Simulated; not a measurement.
Geometry relaxation of CoO (part 1 of 2)

System: CoO (P6₃/mmc, 4 atoms in the cell).
Method: DFT PBE, scalar-relativistic, plane waves, PAW, spin-polarised.

The structure was built on a prototype by a generator; it need not be a known phase. Figures and captions count atoms from 1; the log counts them from 0 in places.

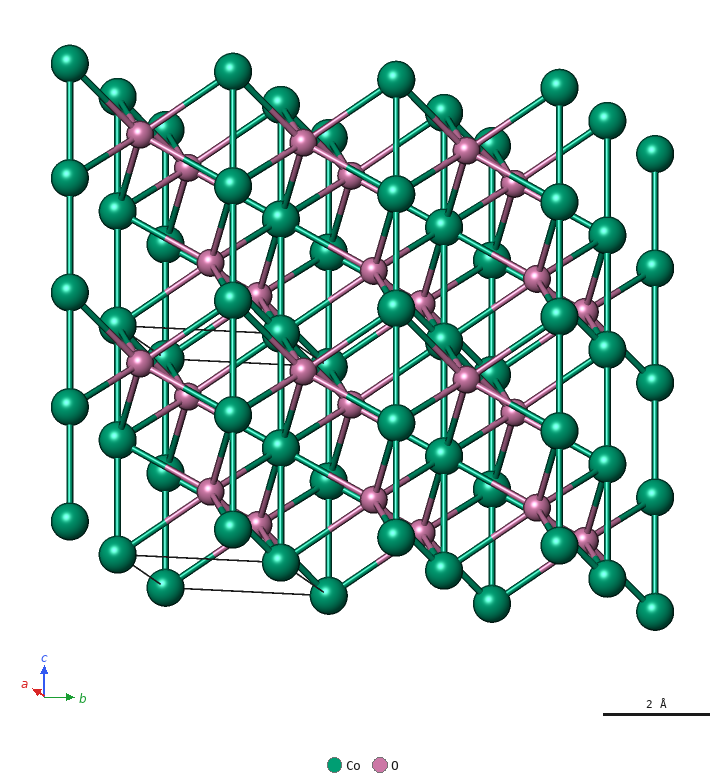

**Figure 1.** The starting structure (ball-and-stick view of the cell of the calculation, repeated 2 × 3 × 2, seen at an oblique angle). An atom can appear more than once, as a periodic image. Near neighbours in the periodic cell (some may lie outside the picture): Co has 2 Co at 2.22 Å and 6 O at 2.14 to 2.15 Å; O has 6 Co at 2.14 to 2.15 Å.

Input file
```yaml
crystal:
  lattice:
    - [3.1808582796, 0.0, 0.0]
    - [-1.5904291398, 2.754704076, 0.0]
    - [0.0, 0.0, 4.4333377072]
  atoms:
    - { symbol: Co, position: [0.0, 0.0, 0.0], spin: 3.0 }
    - { symbol: Co, position: [0.0, 0.0, 0.5], spin: 3.0 }
    - { symbol: O, position: [0.3333333333, 0.6666666667, 0.25] }
    - { symbol: O, position: [0.6666666667, 0.3333333333, 0.75] }
basis:
  ecutwfc: 420
  ecutrho_ratio: 4
kpoints:
  mp_grid: { grid: [12, 12, 8] }
hamiltonian:
  xc: pbe
scf:
  occupations: { method: gaussian, width: 0.05 }
output:
  forces: true
  stress: true
  eigenvalues: true
  populations: true
magnetization:
  spin_polarized: true
relax:
  f_tol: 0.01
  max_steps: 60
  cell: { stress_tol: 0.04 }
```

Machine: 2 threads of Arm Neoverse V2, 24 GiB of memory available, shared host.

Run as:
```bash
dft run input.yaml --threads 2 --pin off --max-ram 2662MiB --backend cpu --events-out ev --progress --plain --runs-dir out
```

What the program printed
```
Engine: dft, aarch64-unknown-linux-gnu
Pseudopotentials: kind: paw
Pseudopotential: Co, paw, valence charge 17, recommended cutoff 420 eV (normal), Co.paw
Pseudopotential: O, paw, valence charge 6, recommended cutoff 420 eV (normal), O.paw
Functional definition: PBE
  parameter kappa = 0.804
  parameter beta = 0.06672455060314922
  exchange = pbe_x(kappa = kappa, mu = beta*pi^2/3)
  correlation = pbe_c(beta = beta)
Crystal: 4 atoms, lattice volume = 38.846 Å³
Basis set: ecut = 420 eV, 759 PW (Γ), exchange–correlation on 48×48×60 points (8 copies of the dense FFT grid, shifted against one another)
Bands: 32, of which v1, the nominal top of the filled ones, is band 23 counted from 1 (22 counted from 0)
Symmetry: 24 space group operations
Space group: P63/mmc (ITA 194), of the structure as read, at distance tolerance 3.4e-5 Å
Magnetic group: BNS 194.263 (UNI 1493), of the structure as read, at distance tolerance 3.4e-5 Å
k-points: 95 of 1152
Non-local potential: Co, projectors of the file, l = 0: 3, l = 1: 2, l = 2: 3, l = 3: 1
Non-local potential: O, projectors of the file, l = 0: 2, l = 1: 2, l = 2: 1
PAW form: soft (Blöchl's): semilocal exchange-correlation on the pseudo side does not see the compensation charge
PAW one-centre angular grid: Co, 590 points (default); XC on 64 Gauss nodes
PAW one-centre angular grid: O, 110 points (default); XC on 64 Gauss nodes
Initial density: superposition of atomic densities (chi_scale 0.1, normalization cell, long waves kept (reshape's long-wave potential 0.00 eV rms))
Starting moments: Σ|m| = 6 μB on 2 of 4 sites
Initial wavefunctions: pseudopotential atomic-orbital guess
Functional: x = pbe(κ = 0.804, μ = 0.2195149727645171), c = pbe(β = 0.06672455060314922)
SCF iter   1: F=—  HF=-11381.985256 eV  |F-HF|=—  |Δ(HF+E_count)|=         —  Δρ=1.18e-1 (↑6.27e-2 ↓1.18e-1)  dr2=9.18e0  dr2_m=5.01e-1  M=5.558 μB ∫|m|=5.558 μB  β_m=0.30  ethr=3.10e-3  ⟨swp⟩=5.3  Hψ=22618  notcnv=0
Mixer restart at iter 1: flushing history
preconditioner: auto → Kerker (q_TF=auto, 2.806 Å⁻¹)  [metal: Δε(μ)=0.004 eV  Ē_g=12.201 eV  σ=0.050 eV  W_gap=0.04  n_scr=20 (ndim 8)  ℏωp=32.6 eV  f_vac=0.000  D(μ)=6.09/eV (n_scr^D=96)]
spin=Collinear: Kerker preconditioning applied to the charge; magnetization (m = ρ↑ − ρ↓) channel mixes plain (no charge-response kernel on spin).
SCF iter   2: F=—  HF=-11383.124178 eV  |F-HF|=—  |Δ(HF+E_count)|=    1.14e0  Δρ=5.27e-2 (↑3.13e-2 ↓5.27e-2)  dr2=1.66e0  dr2_m=2.65e-1  M=5.885 μB ∫|m|=5.885 μB  β_m=0.39  ethr=3.10e-3  ⟨swp⟩=3.3  Hψ=12240  notcnv=0  defer=670
SCF iter   3: F=—  HF=-11383.742283 eV  |F-HF|=—  |Δ(HF+E_count)|=   6.18e-1  Δρ=2.87e-2 (↑1.84e-2 ↓2.87e-2)  dr2=5.16e-1  dr2_m=9.06e-2  M=5.892 μB ∫|m|=5.895 μB  β_m=0.59  ethr=3.10e-3  ⟨swp⟩=2.1  Hψ=8598  notcnv=0  defer=668
SCF iter   4: F=—  HF=-11383.865411 eV  |F-HF|=—  |Δ(HF+E_count)|=   1.23e-1  Δρ=9.79e-3 (↑9.79e-3 ↓5.94e-3)  dr2=4.50e-2  dr2_m=5.09e-3  M=5.819 μB ∫|m|=5.839 μB  β_m=0.80  ethr=1.12e-3  ⟨swp⟩=2.6  Hψ=9598  notcnv=0  defer=668
SCF iter   5: F=—  HF=-11383.884038 eV  |F-HF|=—  |Δ(HF+E_count)|=         —  Δρ=3.53e-3 (↑1.90e-3 ↓3.53e-3)  dr2=4.54e-3  dr2_m=1.42e-3  M=5.842 μB ∫|m|=5.862 μB  β_m=0.80  ethr=9.79e-5  ⟨swp⟩=2.5  Hψ=11695  notcnv=0  defer=665
Mixer restart at iter 5: flushing history
SCF iter   6: F=—  HF=-11383.885706 eV  |F-HF|=—  |Δ(HF+E_count)|=   1.67e-3  Δρ=1.39e-3 (↑1.39e-3 ↓9.70e-4)  dr2=1.34e-3  dr2_m=1.66e-4  M=5.843 μB ∫|m|=5.864 μB  β_m=0.90  ethr=9.86e-6  ⟨swp⟩=2.3  Hψ=10734  notcnv=0  defer=665
SCF iter   7: F=—  HF=-11383.886414 eV  |F-HF|=—  |Δ(HF+E_count)|=   7.08e-4  Δρ=1.29e-3 (↑7.97e-4 ↓1.29e-3)  dr2=8.51e-4  dr2_m=3.80e-5  M=5.850 μB ∫|m|=5.870 μB  β_m=0.81  ethr=2.92e-6  ⟨swp⟩=2.0  Hψ=10262  notcnv=0  defer=665
SCF iter   8: F=—  HF=-11383.886349 eV  |F-HF|=—  |Δ(HF+E_count)|=   6.52e-5  Δρ=5.62e-4 (↑2.18e-4 ↓5.62e-4)  dr2=1.35e-4  dr2_m=2.93e-5  M=5.844 μB ∫|m|=5.865 μB  β_m=0.90  ethr=1.85e-6  ⟨swp⟩=2.0  Hψ=10447  notcnv=0  defer=665
SCF iter   9: F=—  HF=-11383.886388 eV  |F-HF|=—  |Δ(HF+E_count)|=   3.91e-5  Δρ=1.08e-4 (↑1.08e-4 ↓8.39e-5)  dr2=1.20e-5  dr2_m=9.57e-7  M=5.844 μB ∫|m|=5.864 μB  β_m=0.93  ethr=2.93e-7  ⟨swp⟩=2.0  Hψ=8310  notcnv=0  defer=665
SCF iter  10: F=—  HF=-11383.886414 eV  |F-HF|=—  |Δ(HF+E_count)|=   2.59e-5  Δρ=8.00e-5 (↑2.61e-5 ↓8.00e-5)  dr2=1.20e-6  dr2_m=7.94e-7  M=5.845 μB ∫|m|=5.865 μB  β_m=0.96  ethr=2.61e-8  ⟨swp⟩=2.0  Hψ=8820  notcnv=0  defer=665
SCF iter  11: F=—  HF=-11383.886415 eV  |F-HF|=—  |Δ(HF+E_count)|=   4.77e-7  Δρ=2.17e-5 (↑7.99e-6 ↓2.17e-5)  dr2=1.70e-7  dr2_m=3.43e-8  M=5.845 μB ∫|m|=5.866 μB  β_m=0.98  ethr=2.60e-9  ⟨swp⟩=2.2  Hψ=8732  notcnv=0  defer=665
SCF iter  12: F=—  HF=-11383.886415 eV  |F-HF|=—  |Δ(HF+E_count)|=   1.82e-8  Δρ=1.37e-5 (↑6.87e-6 ↓1.37e-5)  dr2=3.45e-8  dr2_m=2.93e-8  M=5.845 μB ∫|m|=5.865 μB  β_m=0.99  ethr=3.70e-10  ⟨swp⟩=2.0  Hψ=9977  notcnv=0  defer=665
SCF iter  13: F=-11383.886415 eV  HF=-11383.886415 eV  |F-HF|=1.51e-8  |Δ(HF+E_count)|=   1.59e-8  Δρ=9.23e-6 (↑3.34e-6 ↓9.23e-6)  dr2=2.13e-8  dr2_m=1.09e-8  M=5.845 μB ∫|m|=5.865 μB  ethr=7.50e-11  ⟨swp⟩=7.8  Hψ=25974  notcnv=0
SCF 1 converged in 13 iterations: F = -11383.886415 eV  dr2 = 2.13e-8
  greatest PAW one-centre occupation: 1.003 electrons in one spin orbital (limit 2), on the Co atom at site 1 (counted from 0), in its partial waves of l = 1
relax step   1: F+E_penalty+E_count = -11383.88641454 eV  Δ(F+E_penalty+E_count) = +0.000e0 eV  max|allowed force component| = 9.252e-18 eV/Å  Δτ_max = 0.0000 Å  P = +2.962 GPa  Ω = 38.846 Å³  (13 SCF iters, dr2 threshold 1.00e-7 eV, accepted)
Crystal: 4 atoms, lattice volume = 38.590 Å³
Basis set: ecut = 420 eV, 735 PW (Γ), exchange–correlation on 48×48×60 points (8 copies of the dense FFT grid, shifted against one another)
Initial density: handed on by an earlier stage of this run
Starting moments: Σ|m| = 6 μB on 2 of 4 sites; this step starts from the density that it was given
Initial wavefunctions: those handed on with the density
iter 1 solved again at ethr=3.78e-5 eV; its pass at ethr=3.10e-3 eV (dr2=1.74e-2 eV) is discarded
SCF iter   1: F=—  HF=-11384.110964 eV  |F-HF|=—  |Δ(HF+E_count)|=         —  Δρ=1.15e-2 (↑6.00e-3 ↓1.15e-2)  dr2=1.81e-2  dr2_m=2.20e-2  M=5.667 μB ∫|m|=5.690 μB  β_m=0.30  ethr=3.78e-5  ⟨swp⟩=2.1  Hψ=31910  notcnv=0
preconditioner: auto → none  [metal: Δε(μ)=0.002 eV  Ē_g=12.400 eV  σ=0.050 eV  W_gap=0.02  n_scr=2 (ndim 8)  ℏωp=32.7 eV  f_vac=0.013  D(μ)=6.86/eV (n_scr^D=110)]
SCF iter   2: F=—  HF=-11384.109009 eV  |F-HF|=—  |Δ(HF+E_count)|=   1.96e-3  Δρ=7.14e-3 (↑5.69e-3 ↓7.14e-3)  dr2=4.73e-3  dr2_m=1.21e-2  M=5.665 μB ∫|m|=5.687 μB  β_m=0.53  ethr=3.78e-5  ⟨swp⟩=2.0  Hψ=9099  notcnv=0
SCF iter   3: F=—  HF=-11384.112591 eV  |F-HF|=—  |Δ(HF+E_count)|=   3.58e-3  Δρ=4.32e-3 (↑1.87e-3 ↓4.32e-3)  dr2=4.42e-3  dr2_m=2.06e-3  M=5.639 μB ∫|m|=5.659 μB  β_m=0.50  ethr=1.03e-5  ⟨swp⟩=2.0  Hψ=11711  notcnv=0
SCF iter   4: F=—  HF=-11384.111468 eV  |F-HF|=—  |Δ(HF+E_count)|=   1.12e-3  Δρ=7.34e-4 (↑7.34e-4 ↓7.18e-4)  dr2=6.76e-5  dr2_m=1.55e-4  M=5.629 μB ∫|m|=5.648 μB  β_m=0.75  ethr=9.62e-6  ⟨swp⟩=2.5  Hψ=10937  notcnv=0  defer=5
SCF iter   5: F=—  HF=-11384.111473 eV  |F-HF|=—  |Δ(HF+E_count)|=   5.12e-6  Δρ=2.11e-4 (↑1.77e-4 ↓2.11e-4)  dr2=9.53e-6  dr2_m=1.05e-5  M=5.613 μB ∫|m|=5.631 μB  β_m=0.88  ethr=1.47e-7  ⟨swp⟩=2.0  Hψ=10400  notcnv=0  defer=5
SCF iter   6: F=—  HF=-11384.111490 eV  |F-HF|=—  |Δ(HF+E_count)|=   1.73e-5  Δρ=1.97e-4 (↑4.77e-5 ↓1.97e-4)  dr2=9.40e-6  dr2_m=3.03e-6  M=5.609 μB ∫|m|=5.627 μB  β_m=0.91  ethr=2.07e-8  ⟨swp⟩=2.1  Hψ=9490  notcnv=0  defer=5
SCF iter   7: F=—  HF=-11384.111490 eV  |F-HF|=—  |Δ(HF+E_count)|=   8.17e-8  Δρ=1.28e-4 (↑1.26e-4 ↓1.28e-4)  dr2=5.18e-6  dr2_m=4.21e-6  M=5.606 μB ∫|m|=5.624 μB  β_m=0.92  ethr=2.04e-8  ⟨swp⟩=2.2  Hψ=9717  notcnv=0  defer=5
SCF iter   8: F=—  HF=-11384.111493 eV  |F-HF|=—  |Δ(HF+E_count)|=   2.21e-6  Δρ=2.74e-5 (↑2.74e-5 ↓2.64e-5)  dr2=5.38e-8  dr2_m=2.12e-7  M=5.602 μB ∫|m|=5.620 μB  β_m=0.96  ethr=1.13e-8  ⟨swp⟩=2.0  Hψ=8923  notcnv=0  defer=7
SCF iter   9: F=—  HF=-11384.111493 eV  |F-HF|=—  |Δ(HF+E_count)|=   1.05e-7  Δρ=4.80e-5 (↑2.67e-5 ↓4.80e-5)  dr2=4.01e-7  dr2_m=4.33e-7  M=5.602 μB ∫|m|=5.620 μB  β_m=0.98  ethr=1.17e-10  ⟨swp⟩=2.3  Hψ=9999  notcnv=0  defer=7
SCF iter  10: F=-11384.111493 eV  HF=-11384.111493 eV  |F-HF|=1.93e-8  |Δ(HF+E_count)|=   2.30e-8  Δρ=1.20e-5 (↑5.91e-6 ↓1.20e-5)  dr2=2.47e-8  dr2_m=2.43e-8  M=5.602 μB ∫|m|=5.620 μB  ethr=1.17e-10  ⟨swp⟩=3.1  Hψ=19261  notcnv=0
the search or the solves at the SCF's close seem to have found levels that the self-consistency loop had missed (the run counts 1). By its estimate they hold under 1e-12 electrons; where the run keeps them, the occupations were computed again with them
SCF 2 converged in 10 iterations: F = -11384.111493 eV  dr2 = 2.47e-8
  greatest PAW one-centre occupation: 1.003 electrons in one spin orbital (limit 2), on the Co atom at site 0 (counted from 0), in its partial waves of l = 1
relax step   2: F+E_penalty+E_count = -11384.11149274 eV  Δ(F+E_penalty+E_count) = -2.251e-1 eV  max|allowed force component| = 2.313e-17 eV/Å  Δτ_max = 0.0000 Å  P = +1.397 GPa  Ω = 38.590 Å³  energy of the carried Pulay correction = +8.774e-4 eV  (10 SCF iters, dr2 threshold 4.00e-7 eV, accepted)
[... from here on the SCF iterations and repeated set-up lines of each step are left out, up to the last step ...]
SCF 3 converged in 9 iterations: F = -11384.322162 eV  dr2 = 1.39e-8
relax step   3: F+E_penalty+E_count = -11384.32216245 eV  Δ(F+E_penalty+E_count) = -2.107e-1 eV  max|allowed force component| = 2.486e-17 eV/Å  Δτ_max = 0.0000 Å  P = +1.825 GPa  Ω = 37.727 Å³  energy of the carried Pulay correction = +4.440e-3 eV  (9 SCF iters, dr2 threshold 4.00e-7 eV, accepted)
SCF 4 converged in 9 iterations: F = -11384.366033 eV  dr2 = 2.11e-8
relax step   4: F+E_penalty+E_count = -11384.36603268 eV  Δ(F+E_penalty+E_count) = -4.387e-2 eV  max|allowed force component| = 9.252e-18 eV/Å  Δτ_max = 0.0000 Å  P = -3.130 GPa  Ω = 38.675 Å³  energy of the carried Pulay correction = -3.159e-4 eV  (9 SCF iters, dr2 threshold 4.00e-7 eV, accepted)
SCF 5 converged in 9 iterations: F = -11384.377796 eV  dr2 = 5.90e-9
relax step   5: F+E_penalty+E_count = -11384.37779564 eV  Δ(F+E_penalty+E_count) = -1.176e-2 eV  max|allowed force component| = 3.469e-18 eV/Å  Δτ_max = 0.0000 Å  P = +1.846 GPa  Ω = 37.542 Å³  energy of the carried Pulay correction = +4.845e-3 eV  (9 SCF iters, dr2 threshold 4.00e-7 eV, accepted)
SCF 6 converged in 8 iterations: F = -11384.378425 eV  dr2 = 1.61e-8
relax step   6: F+E_penalty+E_count = -11384.37842503 eV  Δ(F+E_penalty+E_count) = -6.294e-4 eV  max|allowed force component| = 8.674e-18 eV/Å  Δτ_max = 0.0000 Å  P = -0.058 GPa  Ω = 37.949 Å³  energy of the carried Pulay correction = +2.965e-3 eV  (8 SCF iters, dr2 threshold 4.00e-7 eV, accepted)
SCF 7 converged in 6 iterations: F = -11384.378487 eV  dr2 = 6.05e-9
relax step   7: F+E_penalty+E_count = -11384.37848735 eV  Δ(F+E_penalty+E_count) = -6.232e-5 eV  max|allowed force component| = 7.806e-18 eV/Å  Δτ_max = 0.0000 Å  P = -0.002 GPa  Ω = 37.936 Å³  energy of the carried Pulay correction = +3.025e-3 eV  (6 SCF iters, dr2 threshold 1.15e-8 eV, accepted)
SCF 8 converged in 10 iterations: F = -11384.433023 eV  dr2 = 1.10e-12
relax step   8: F+E_penalty+E_count = -11384.43302325 eV  Δ(F+E_penalty+E_count) = -5.454e-2 eV  max|allowed force component| = 6.794e-18 eV/Å  Δτ_max = 0.0000 Å  P = +2.054 GPa  Ω = 37.936 Å³  stress off target by 5.92e0 GPa  SCF on the basis re-selected at this cell (its energy is not comparable with the rows above)  (10 SCF iters)
SCF 9 converged in 8 iterations: F = -11384.447082 eV  dr2 = 2.65e-8
relax step   9: F+E_penalty+E_count = -11384.44708213 eV  Δ(F+E_penalty+E_count) = -1.406e-2 eV  max|allowed force component| = 1.156e-17 eV/Å  Δτ_max = 0.0000 Å  P = -1.552 GPa  Ω = 38.354 Å³  energy of the carried Pulay correction = -2.006e-3 eV  (8 SCF iters, dr2 threshold 4.00e-7 eV, accepted)
SCF 10 converged in 7 iterations: F = -11384.450916 eV  dr2 = 1.11e-7
relax step  10: F+E_penalty+E_count = -11384.45091582 eV  Δ(F+E_penalty+E_count) = -3.834e-3 eV  max|allowed force component| = 9.252e-18 eV/Å  Δτ_max = 0.0000 Å  P = -0.001 GPa  Ω = 38.112 Å³  energy of the carried Pulay correction = -8.649e-4 eV  (7 SCF iters, dr2 threshold 4.00e-7 eV, accepted)
SCF 11 converged in 5 iterations: F = -11384.450894 eV  dr2 = 2.05e-8
relax step  11: F+E_penalty+E_count = -11384.45089386 eV  Δ(F+E_penalty+E_count) = +2.196e-5 eV  max|allowed force component| = 1.243e-17 eV/Å  Δτ_max = 0.0000 Å  P = -0.007 GPa  Ω = 38.121 Å³  energy of the carried Pulay correction = -9.084e-4 eV  (5 SCF iters, dr2 threshold 4.65e-8 eV, accepted)
SCF 12 converged in 9 iterations: F = -11384.452939 eV  dr2 = 4.15e-12
relax step  12: F+E_penalty+E_count = -11384.45293862 eV  Δ(F+E_penalty+E_count) = -2.045e-3 eV  max|allowed force component| = 1.128e-17 eV/Å  Δτ_max = 0.0000 Å  P = +0.076 GPa  Ω = 38.121 Å³  stress off target by 3.45e-1 GPa  SCF on the basis re-selected at this cell (its energy is not comparable with the rows above)  (9 SCF iters)
SCF 13 converged in 5 iterations: F = -11384.453026 eV  dr2 = 2.46e-7
relax step  13: F+E_penalty+E_count = -11384.45302561 eV  Δ(F+E_penalty+E_count) = -8.699e-5 eV  max|allowed force component| = 6.939e-18 eV/Å  Δτ_max = 0.0000 Å  P = +0.004 GPa  Ω = 38.120 Å³  energy of the carried Pulay correction = +3.351e-6 eV  (5 SCF iters, dr2 threshold 2.98e-7 eV, accepted)
iter 1 solved again at ethr=1.55e-8 eV; its pass at ethr=3.10e-3 eV (dr2=7.13e-6 eV) is discarded
SCF iter   1: F=—  HF=-11384.452819 eV  |F-HF|=—  |Δ(HF+E_count)|=         —  Δρ=2.18e-4 (↑2.18e-4 ↓1.23e-4)  dr2=9.53e-7  dr2_m=7.92e-7  M=5.993 μB ∫|m|=6.038 μB  β_m=0.65  ethr=1.55e-8  ⟨swp⟩=3.8  Hψ=41338  notcnv=0
SCF iter   2: F=—  HF=-11384.453017 eV  |F-HF|=—  |Δ(HF+E_count)|=   1.98e-4  Δρ=7.64e-5 (↑7.64e-5 ↓4.32e-5)  dr2=1.24e-7  dr2_m=1.00e-7  M=5.993 μB ∫|m|=6.038 μB  β_m=0.64  ethr=2.07e-9  ⟨swp⟩=1.2  Hψ=6334  notcnv=0
SCF iter   3: F=—  HF=-11384.453045 eV  |F-HF|=—  |Δ(HF+E_count)|=   2.77e-5  Δρ=6.57e-6 (↑5.52e-6 ↓6.57e-6)  dr2=2.74e-8  dr2_m=8.46e-10  M=5.993 μB ∫|m|=6.038 μB  β_m=0.53  ethr=2.70e-10  ⟨swp⟩=2.0  Hψ=8435  notcnv=0
SCF iter   4: F=—  HF=-11384.453045 eV  |F-HF|=—  |Δ(HF+E_count)|=   6.72e-8  Δρ=1.72e-6 (↑1.72e-6 ↓1.28e-6)  dr2=3.01e-10  dr2_m=5.22e-10  M=5.993 μB ∫|m|=6.038 μB  β_m=0.59  ethr=5.96e-11  ⟨swp⟩=2.0  Hψ=8659  notcnv=0
SCF iter   5: F=—  HF=-11384.453046 eV  |F-HF|=—  |Δ(HF+E_count)|=   5.93e-7  Δρ=1.19e-6 (↑5.09e-7 ↓1.19e-6)  dr2=3.15e-10  dr2_m=1.57e-10  M=5.993 μB ∫|m|=6.038 μB  β_m=0.67  ethr=1.00e-12  ⟨swp⟩=2.0  Hψ=10306  notcnv=0
SCF iter   6: F=—  HF=-11384.453046 eV  |F-HF|=—  |Δ(HF+E_count)|=  5.42e-10  Δρ=4.76e-7 (↑1.98e-7 ↓4.76e-7)  dr2=4.69e-11  dr2_m=2.89e-11  M=5.993 μB ∫|m|=6.038 μB  β_m=0.70  ethr=1.00e-12  ⟨swp⟩=2.0  Hψ=7570  notcnv=0
SCF iter   7: F=—  HF=-11384.453046 eV  |F-HF|=—  |Δ(HF+E_count)|=  1.06e-10  Δρ=1.31e-7 (↑6.76e-8 ↓1.31e-7)  dr2=4.18e-12  dr2_m=2.42e-12  M=5.993 μB ∫|m|=6.038 μB  β_m=0.85  ethr=1.00e-12  ⟨swp⟩=1.1  Hψ=6224  notcnv=0
SCF iter   8: F=-11384.453046 eV  HF=-11384.453046 eV  |F-HF|=3.64e-12  |Δ(HF+E_count)|=  5.46e-12  Δρ=6.01e-8 (↑8.94e-9 ↓6.01e-8)  dr2=1.23e-12  dr2_m=2.76e-13  M=5.993 μB ∫|m|=6.038 μB  ethr=1.00e-12  ⟨swp⟩=3.9  Hψ=22841  notcnv=0
SCF 14 converged in 8 iterations: F = -11384.453046 eV  dr2 = 1.23e-12
relax step  14: F+E_penalty+E_count = -11384.45304576 eV  Δ(F+E_penalty+E_count) = -2.015e-5 eV  max|allowed force component| = 3.759e-18 eV/Å  Δτ_max = 0.0000 Å  P = +0.006 GPa  Ω = 38.120 Å³  stress off target by 3.80e-2 GPa  SCF on the basis re-selected at this cell (its energy is not comparable with the rows above)  (8 SCF iters)
```

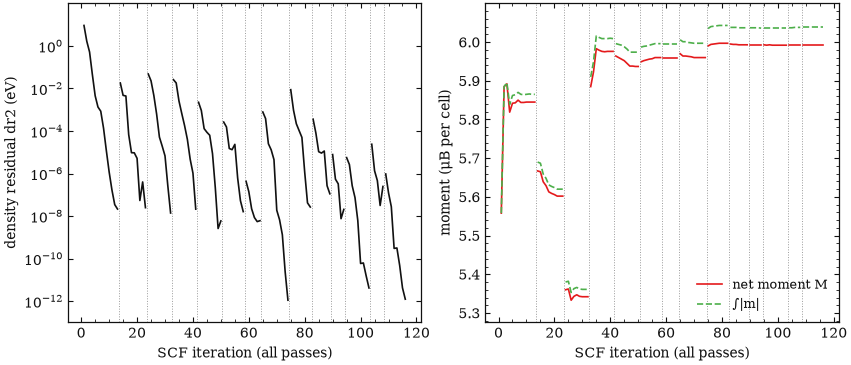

**Figure 2.** Convergence of the self-consistent field: density residual dr2 and magnetic moment against the SCF iteration. The dotted lines part the SCF passes of the relaxation: geometry steps, rejected trials and re-solves on a re-selected basis. The 14 passes take 5 to 13 iterations each, 116 in all. The net moment goes from 5.6 to 6.0 μB per cell.

The PBE cell relaxation behind this (4 atoms in its input) took 1.9 min on 2 threads of Arm Neoverse V2. The machine was shared, and the program was a development build.
